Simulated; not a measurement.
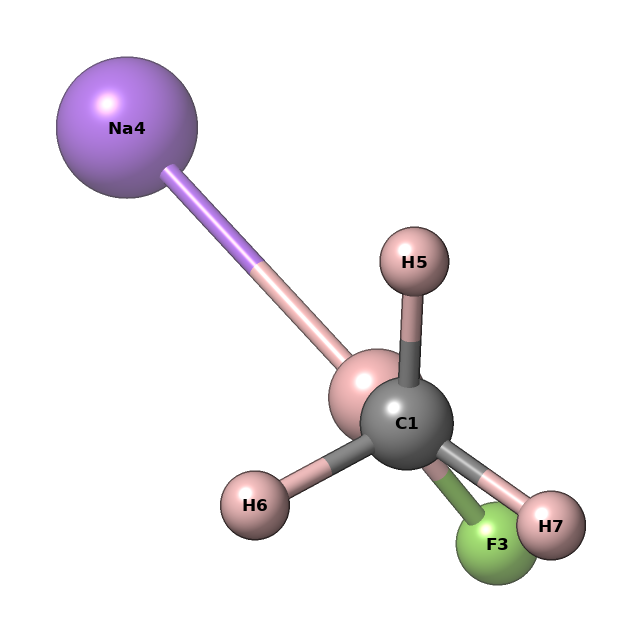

B2 lies behind C1. The molecule seen nearly along the C1–B2 bond, C1 in front. Depth is shown by fading: the farther an atom, the more it takes the colour of the background. The geometry was computed by an optimisation with PBE0-D4/def2-TZVP. No frequency run is at hand to confirm it as a minimum.

What is the torsion angle H5–C1–B2–Na4? The sign is positive where the front bond must turn clockwise to cover the back bond.

Answer. −42°, synclinal (gauche).

Run time: the PBE0-D4/def2-TZVP run behind this (7 atoms in its input) took 14 s on 2 threads of Arm Neoverse V2. The host was shared, so the time is rough. The program was a development build.
